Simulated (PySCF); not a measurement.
C6H13Al (SMILES C[CH2][Al]1[CH2]CC[CH2]1)

```json
{"atom": "C", "x (Å)": "3.0485", "y (Å)": "-0.7266", "z (Å)": "-0.1881"}
{"atom": "C", "x (Å)": "2.3146", "y (Å)": "0.5540", "z (Å)": "-0.6217"}
{"atom": "Al", "x (Å)": "0.3547", "y (Å)": "0.3512", "z (Å)": "-0.2806"}
{"atom": "C", "x (Å)": "-1.1786", "y (Å)": "1.6386", "z (Å)": "-0.2422"}
{"atom": "C", "x (Å)": "-2.3291", "y (Å)": "0.6154", "z (Å)": "-0.3265"}
{"atom": "C", "x (Å)": "-2.0333", "y (Å)": "-0.5994", "z (Å)": "0.5666"}
{"atom": "C", "x (Å)": "-0.7265", "y (Å)": "-1.2890", "z (Å)": "0.1257"}
{"atom": "H", "x (Å)": "4.1140", "y (Å)": "-0.6761", "z (Å)": "-0.4144"}
{"atom": "H", "x (Å)": "2.6327", "y (Å)": "-1.5968", "z (Å)": "-0.6966"}
{"atom": "H", "x (Å)": "2.9340", "y (Å)": "-0.8873", "z (Å)": "0.8837"}
{"atom": "H", "x (Å)": "2.5255", "y (Å)": "0.7419", "z (Å)": "-1.6843"}
{"atom": "H", "x (Å)": "2.7435", "y (Å)": "1.4140", "z (Å)": "-0.0887"}
{"atom": "H", "x (Å)": "-1.2831", "y (Å)": "2.3838", "z (Å)": "-1.0377"}
{"atom": "H", "x (Å)": "-1.2717", "y (Å)": "2.1979", "z (Å)": "0.6983"}
{"atom": "H", "x (Å)": "-2.4268", "y (Å)": "0.2644", "z (Å)": "-1.3586"}
{"atom": "H", "x (Å)": "-3.2853", "y (Å)": "1.0619", "z (Å)": "-0.0365"}
{"atom": "H", "x (Å)": "-1.9275", "y (Å)": "-0.2478", "z (Å)": "1.5975"}
{"atom": "H", "x (Å)": "-2.8807", "y (Å)": "-1.2914", "z (Å)": "0.5396"}
{"atom": "H", "x (Å)": "-0.3935", "y (Å)": "-1.9837", "z (Å)": "0.9043"}
{"atom": "H", "x (Å)": "-0.9365", "y (Å)": "-1.9143", "z (Å)": "-0.7527"}
```

Geometry: GFN2-xTB.

Computed with CAM-B3LYP/def2-SVPD, SCF density, gas phase (PySCF).

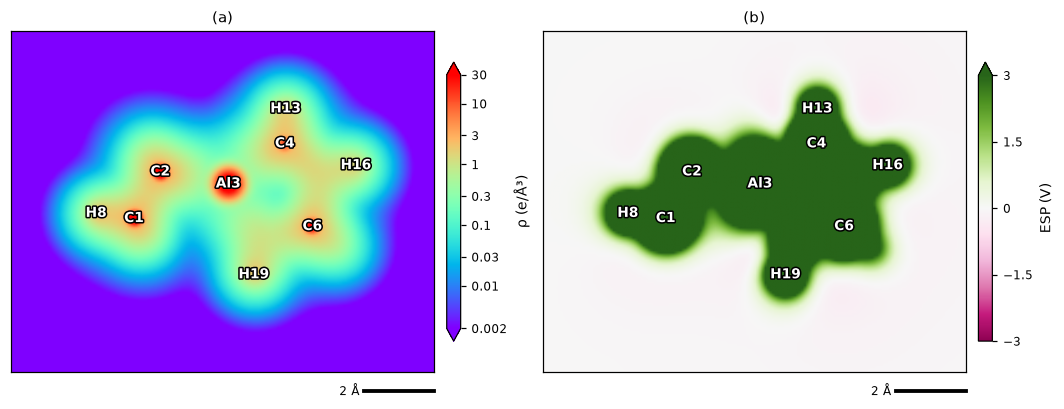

Figure 1. (a) electron density; (b) molecular electrostatic potential on the plane of atoms C2, C1 and H8.

What do the fields say about this system?

Answer. The plane passes through C, Al and H nuclei. C–C (1.54 Å): the density is about 1.6 e/Å³ at the midpoint. C–Al (2.00 Å): ρ at the midpoint is about 0.7 e/Å³. C–H (1.09 Å): ρ is about 1.9 e/Å³ halfway. In this plane, outside the dense part of the molecule, the potential is most negative (−0.3 V) near H13.

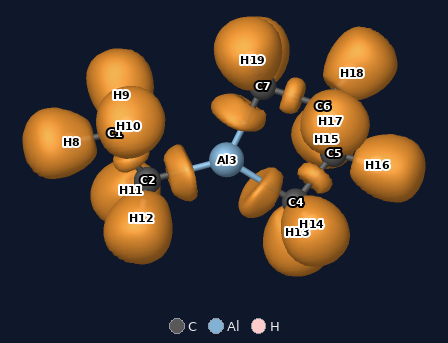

Figure 2. Isosurface of the electron localisation function at 0.8 (orange), seen at a tilt. Core shells and regions of very low density are left out.

Where are the electrons localised?

Answer. The ELF exceeds this value in three regions between bonded Al–C atoms (shared pairs), four regions between bonded C–C atoms (shared pairs) and 13 regions around hydrogen nuclei.


C–C (1.54 Å): the ELF peaks at about 0.95 between the atoms (localised, covalent bonding). C–Al (2.00 Å): the ELF peaks at about 0.95 between the atoms (a polar covalent bond).

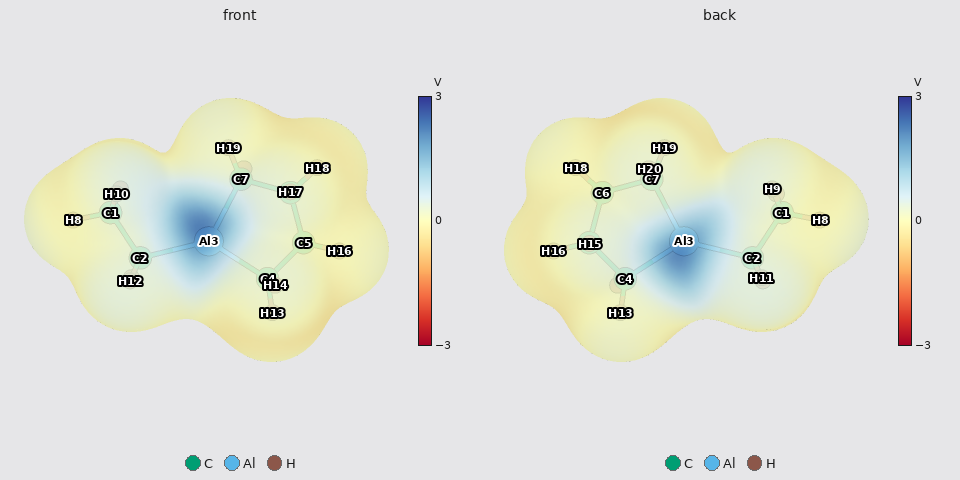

Figure 3. The molecular electrostatic potential painted on the density surface at 0.001 e/bohr³, seen from the front and from behind; the colour scale runs from red (negative) to blue (positive).

Which sites attract a positive test charge, and which a negative one?

Answer. A positive charge is drawn to the negative regions and a negative charge to the positive ones. The most negative region (about −0.3 V) lies over C4, C7 and H13, the most positive (about +2.2 V) over Al3.

What dipole moment does the calculation give?

Answer. Its dipole moment is 0.54 D.

Time and hardware: the TDDFT CAM-B3LYP/def2-SVPD run behind this (20 atoms in its input) took 2 min (wall time) on one thread of Arm Neoverse N1, with a peak memory of 1.1 GiB. The host was shared with other jobs, which can slow a run.
